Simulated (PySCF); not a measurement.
# Run report: C2H8AsOSi, EPR calculation

System: C2H8AsOSi, multiplicity 2.
Method: UKS B3LYP, def2-TZVP-core on As, pcH-1 on C H O Si, non-relativistic, mean-field spin-orbit, GIAO (PySCF 2.14.0).

It belongs to a series of runs on one base structure; here: H removed from O.

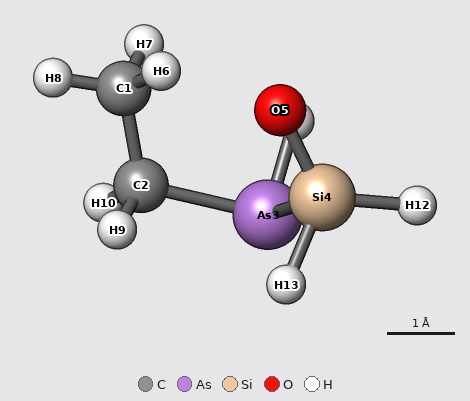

Figure 1. The structure (ball-and-stick view, seen at a tilt; atoms are numbered from 1 in the order of the input). Bond lengths as drawn: As–C 1.98 Å, As–H 1.50 Å, As–Si 2.59 Å, C–C 1.52 Å, C–H 1.09 to 1.10 Å, H–Si 1.47 Å and O–Si 1.52 Å.

Input
```
{"job": {"kind": "epr", "basis": "pcH-1"}, "charge": 0, "multiplicity": 2}
C     -1.608304    -0.410454     0.191052
C     -0.853497     0.134586    -1.012073
As     0.576844     1.425904    -0.572442
Si     2.188742    -0.250978     0.574696
O      1.275943    -1.034588     1.498371
H     -0.918733    -0.897347     0.877423
H     -2.113934     0.395321     0.723210
H     -2.357883    -1.135582    -0.122875
H     -0.392156    -0.685920    -1.570850
H     -1.551867     0.623777    -1.701570
H     -0.023044     1.846052     0.740061
H      3.102602     0.792955     1.059903
H      2.670899    -0.803240    -0.702632
```

The first line tells a small driver script what to run in PySCF; the rest is the geometry in Å.

Launch command:
```bash
OMP_NUM_THREADS=1 python <driver script> task.json out
```

Log
```
UKS, coarse grid
  cycle   1  E = -2681.36862859  |g| = 1.58e+00
  cycle   2  E = -2676.47971724  |g| = 2.72e+00
  cycle   3  E = -2680.99301592  |g| = 1.18e+00
  cycle   4  E = -2681.63799515  |g| = 2.24e-01
  cycle   5  E = -2681.66170881  |g| = 1.61e-01
  cycle   6  E = -2681.67238078  |g| = 8.53e-02
  cycle   7  E = -2681.67550074  |g| = 3.84e-02
  cycle   8  E = -2681.67622209  |g| = 1.96e-02
  cycle   9  E = -2681.67646738  |g| = 3.66e-03
  cycle  10  E = -2681.67647182  |g| = 1.50e-03
  cycle  11  E = -2681.67647558  |g| = 5.81e-04
UKS, final grid
  cycle   1  E = -2681.67642351  |g| = 6.79e-04
  cycle   2  E = -2681.67642231  |g| = 1.91e-03
  cycle   3  E = -2681.67642379  |g| = 1.52e-04
  cycle   4  E = -2681.67642380  |g| = 1.02e-04
  cycle   5  E = -2681.67642381  |g| = 3.58e-05
  cycle   6  E = -2681.67642382  |g| = 1.12e-05
E = -2681.67642382 Eh   <S^2> = 0.7613 (exact 0.7500)
g shifts (ppm)      1          2          3
  rmc          -232       -232       -232
  gc            -22         58         54
  oz_so         788      25337      69681
  total         535      25163      69503
hyperfine (MHz)  atom isotope    a_iso     a_fc   dipolar eigenvalues
    0   13C       0.13       0.01     -1.41     -0.51      1.92
    1   13C      -6.38      -7.11     -1.89     -1.63      3.52
    2  75As     -19.55     -11.46   -202.89   -186.80    389.69
    3  29Si      59.87      60.12     -4.46     -0.64      5.10
    4   17O     -20.70     -19.57   -108.06     53.30     54.76
    5    1H       1.73       1.76     -4.15     -0.66      4.81
    6    1H       1.13       1.06     -1.56     -0.85      2.40
    7    1H      -0.42      -0.41     -1.42     -0.59      2.01
    8    1H      15.35      15.18     -1.91     -1.25      3.15
    9    1H      47.39      47.41     -3.38     -1.38      4.76
   10    1H     -18.03     -18.55    -10.07      2.48      7.58
   11    1H      40.70      40.73     -2.28     -0.72      3.00
   12    1H      41.79      41.81     -2.22     -0.77      2.99
```

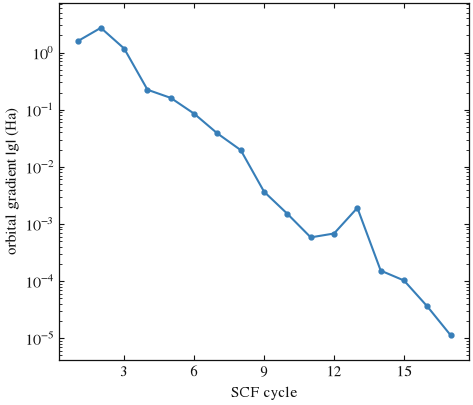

Figure 2. Convergence of the self-consistent field: orbital gradient |g| against the SCF cycle. All cycles printed in the log are drawn one after another.

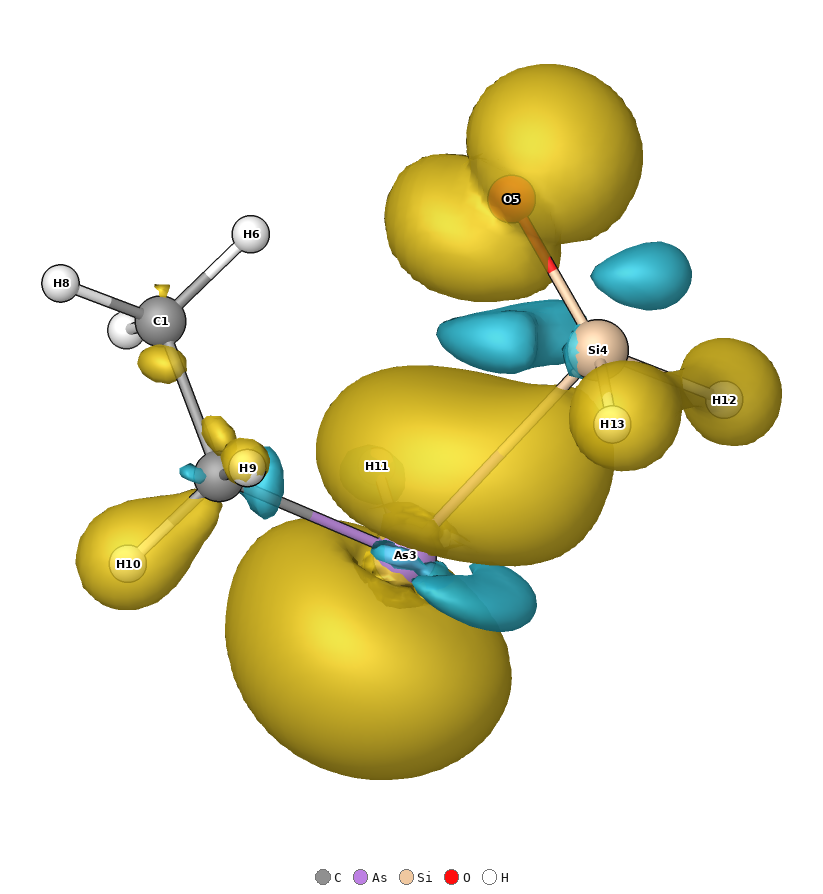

Figure 3. Isosurfaces of the spin density at +0.01 (yellow) and −0.01 e/Å³ (cyan), seen face on. The unpaired spin (1 electron) lies mostly on As3 (about 0.5) and O5 (about 0.3), in electrons by Hirshfeld's partition.

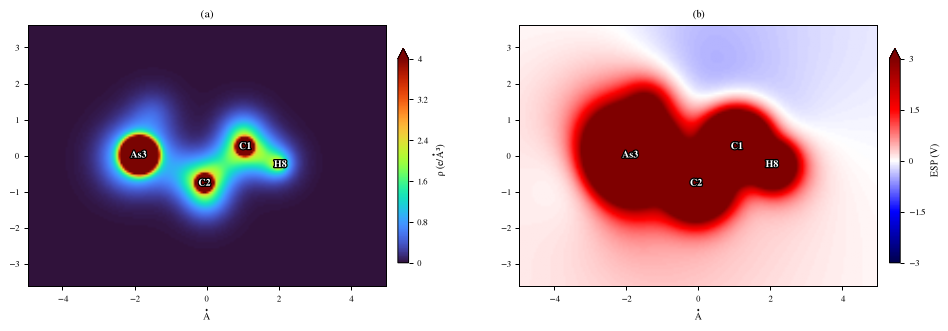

Figure 4. (a) total electron density; (b) molecular electrostatic potential on the plane of atoms C1, C2 and As3. C–As (1.98 Å): ρ at the midpoint is about 0.93 e/Å³. C–H (1.09 Å): ρ is about 2 e/Å³ halfway.

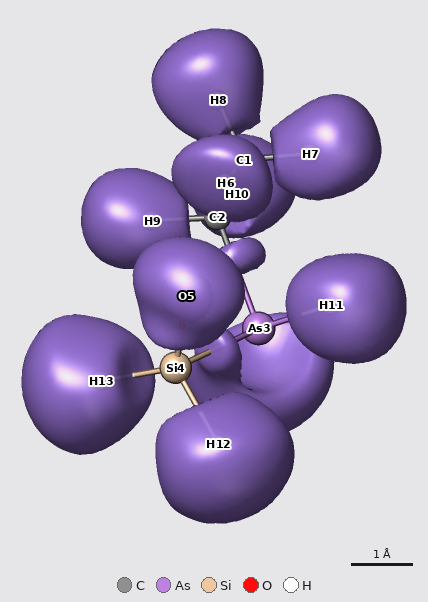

Figure 5. Isosurface of the ELF at 0.75 (purple), seen at an oblique angle. Core shells and regions of very low density are left out. Profiles from the grid: Si–O (1.52 Å): the ELF peaks at about 0.85 between the atoms, which marks a polar covalent bond.

Summary

```tsv
quantity	value
outcome	converged
total energy	−2681.676424 hartree
⟨S²⟩	0.761
isotropic g	2.0341
hardware	1 CPU thread, shared host
wall time	2.1 min
peak memory	1.1 GiB
```

Hardware: one thread of Arm Neoverse V2. The machine was shared with other jobs.
